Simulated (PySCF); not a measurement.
NMR shielding calculation of C₄H₇NOSi

The run: NMR shielding calculation of C₄H₇NOSi, SMILES C=CO[SiH2]CC#N. Method and program: GIAO PBE0/pcSseg-1 NMR shielding, non-relativistic, IEF-PCM chloroform (PySCF 2.14.0).

The geometry comes from this level: PBE0-D3(BJ)/def2-SVP. It belongs to a series of runs on one base structure; here: solvent chloroform. Figures and captions count atoms from 1; the log counts them from 0 in places.

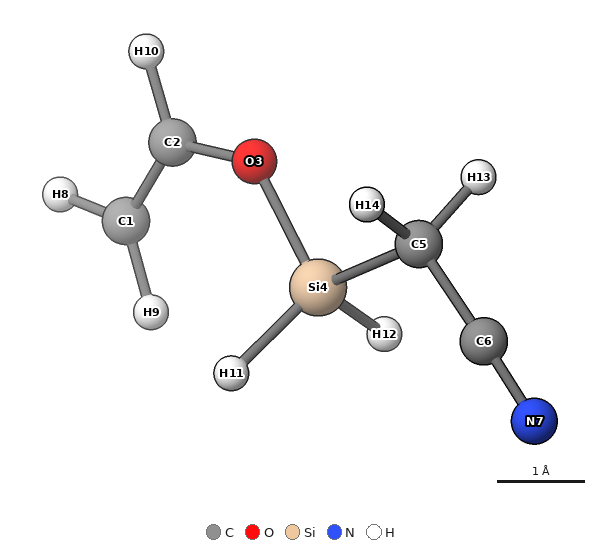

*The structure as given in the input (ball-and-stick view, seen at a tilt; atoms are numbered from 1 in the order of the input).*

Bond lengths as drawn: C–C 1.33 to 1.45 Å, C–H 1.09 to 1.10 Å, C–N 1.16 Å, C–O 1.35 Å, C–Si 1.89 Å, H–Si 1.49 Å and O–Si 1.68 Å.

### The input
```
{"job": {"kind": "nmr", "xc": "PBE0", "basis": "pcSseg-1", "solvent": "chloroform", "pop": true}, "charge": 0, "multiplicity": 1}
C      3.068643     0.928519     0.463929
C      2.309363     0.026494     1.089028
O      0.966725    -0.094546     1.006683
Si    -0.094990     0.853615     0.117442
C     -1.771066     0.087434     0.540765
C     -2.866048     0.765584    -0.119623
N     -3.715270     1.331267    -0.667412
H      4.148601     0.920602     0.614547
H      2.655383     1.689815    -0.204353
H      2.742111    -0.728250     1.754176
H     -0.038234     2.274392     0.558819
H      0.184923     0.742237    -1.340660
H     -1.755071    -0.975656     0.250544
H     -1.905331     0.127479     1.634042
```

The first line tells a small driver script what to run in PySCF; the rest is the geometry in Å.

Hardware: 1 CPU thread, shared host.

Run as:
```bash
OMP_NUM_THREADS=1 python <driver script> task.json out
```

### Output
```
coarse grid: 12456 points
cycle   1  E = -575.4619403094  dE =  7.730e-01  |g| = 6.980e-01  |ddm| = 3.408e+00
cycle   2  E = -575.2977993155  dE =  1.641e-01  |g| = 1.150e+00  |ddm| = 1.418e+00
cycle   3  E = -575.5522025335  dE = -2.544e-01  |g| = 1.876e-01  |ddm| = 9.431e-01
cycle   4  E = -575.5593048649  dE = -7.102e-03  |g| = 6.337e-02  |ddm| = 1.477e-01
cycle   5  E = -575.5600601671  dE = -7.553e-04  |g| = 2.029e-02  |ddm| = 5.059e-02
cycle   6  E = -575.5601402353  dE = -8.007e-05  |g| = 5.493e-03  |ddm| = 1.733e-02
cycle   7  E = -575.5601463600  dE = -6.125e-06  |g| = 1.977e-03  |ddm| = 4.983e-03
final grid: 116568 points
cycle   8  E = -575.6104548907  dE = -1.230e-05  |g| = 1.033e-02  |ddm| = 2.064e-02
cycle   9  E = -575.6104204551  dE =  3.444e-05  |g| = 1.685e-02  |ddm| = 1.783e-02
cycle  10  E = -575.6104752526  dE = -5.480e-05  |g| = 1.460e-03  |ddm| = 1.203e-02
cycle  11  E = -575.6104757518  dE = -4.991e-07  |g| = 2.929e-04  |ddm| = 1.201e-03
cycle  12  E = -575.6104757632  dE = -1.147e-08  |g| = 1.800e-04  |ddm| = 2.972e-04
cycle  13  E = -575.6104757697  dE = -6.445e-09  |g| = 4.075e-05  |ddm| = 1.306e-04
cycle  14  E = -575.6104757700  dE = -3.349e-10  |g| = 1.247e-05  |ddm| = 3.279e-05
```

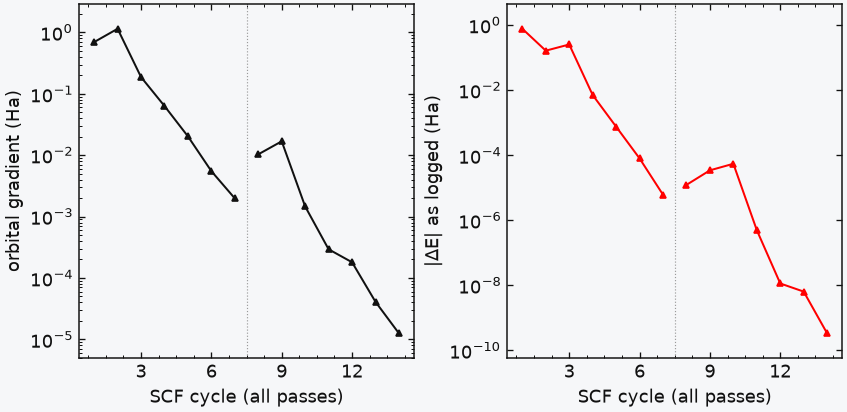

*Convergence of the self-consistent field: orbital gradient and size of the energy change against the SCF cycle. The dotted line marks the change from a coarse to the final integration grid.*

The first 7 cycles use a coarse grid, the final grid takes over at cycle 8, and the field converges after 14 cycles in all.

```
converged SCF energy = -575.6104757700

GIAO shielding tensors (ppm)
atom      isotropic    diamagn.    paramagn.     s11        s22        s33       span
  0 C       88.593     259.292    -170.698     -9.055    115.176    159.658    168.713
  1 C       26.533     245.317    -218.784    -84.595     60.136    104.058    188.652
  2 O      219.661     401.116    -181.455    136.644    231.603    290.735    154.091
  3 Si     368.683     882.149    -513.466    341.784    349.900    414.366     72.582
  4 C      184.742     256.862     -72.120    167.566    178.245    208.415     40.849
  5 C       60.395     258.929    -198.534    -55.488    -54.637    291.309    346.797
  6 N      -22.423     340.601    -363.024   -195.325   -185.079    313.134    508.459
  7 H       26.730      26.913      -0.183     25.221     25.445     29.525      4.305
  8 H       26.702      32.442      -5.740     24.248     24.870     30.986      6.738
  9 H       24.608      27.738      -3.129     21.041     25.890     26.893      5.852
 10 H       26.183      30.365      -4.182     22.865     25.485     30.198      7.334
 11 H       26.181      31.664      -5.483     22.861     25.435     30.247      7.386
 12 H       29.062      30.735      -1.673     23.912     27.894     35.380     11.468
 13 H       29.077      28.198       0.879     23.920     27.917     35.394     11.474
```

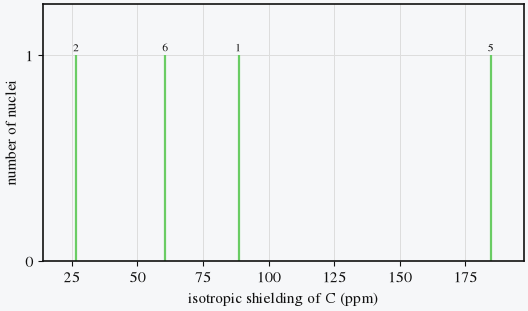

*Isotropic shieldings of the carbon nuclei in this fixed geometry, labelled by atom number; shielding grows to the right, so chemical shift grows to the left.*

The least shielded is C2 (26.5 ppm), the most shielded C5 (184.7 ppm).

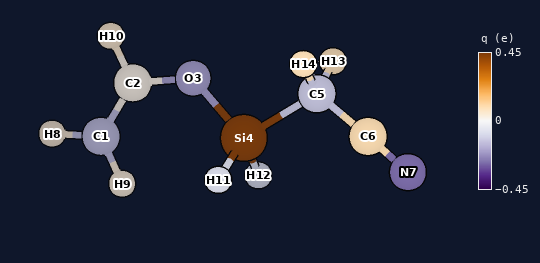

*Hirshfeld charges, as the colour of each atom (ball-and-stick view, seen at a tilt; atoms are numbered from 1 in the order of the input).*

By element: C −0.15 to +0.09, O −0.20, Si +0.43, N −0.28 and H −0.07 to +0.08 e.

### Summary

| quantity | value |
| --- | --- |
| outcome | converged |
| total energy | −575.610476 hartree |
| HOMO | −7.15 eV |
| LUMO | 0.28 eV |
| dipole moment | 4.47 D |
| isotropic shielding, C | 26.5 to 184.7 ppm |
| isotropic shielding, O | 219.7 ppm |
| isotropic shielding, Si | 368.7 ppm |
| isotropic shielding, N | −22.4 ppm |
| isotropic shielding, H | 24.6 to 29.1 ppm |
| wall time | 34 s |
| peak memory | 0.97 GiB |

Hardware: one thread of Arm Neoverse N1. The machine was shared with other jobs.
